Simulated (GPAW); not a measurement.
# Deformation density of RbH

RbH (space group Fm3̄m, No. 225), a = 6.018 Å. The map shows the electron density less that of free, spherical, neutral atoms set at the same places, in a plane through a Rb atom and its nearest H neighbour. It comes from a PBE density from GPAW (a 550 eV cutoff and 7 × 7 × 7 k-points). The geometry is the one relaxed with PBE. Green marks more electrons than in the free atoms, pink fewer; grey discs hide the 0.65 Å about each nucleus in or near the plane.

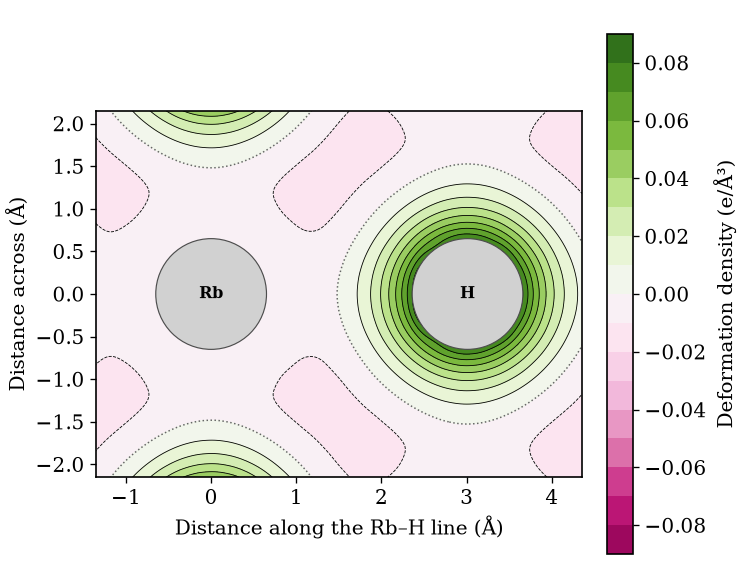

Rb and H are 3.01 Å apart. Halfway between them the deformation density is 0.000 e/Å³. With so little density gathered halfway the bonding is mostly ionic. Summed over the region nearest to each atom, the charges are H −0.27 e and Rb +0.27 e (positive: electrons lost). Charges counted in this way are much smaller than oxidation numbers. The run says nothing on whether this crystal structure is the stable one.

Unless a measurement is named, the values are calculated.

Measured cost: 14 s on 1 thread of Intel Xeon at 2.80GHz (Skylake/Cascade Lake), shared host (GPAW, SCF and density, PBE, RbH, 2 atoms, k-mesh 7×7×7, cutoff 550 eV).
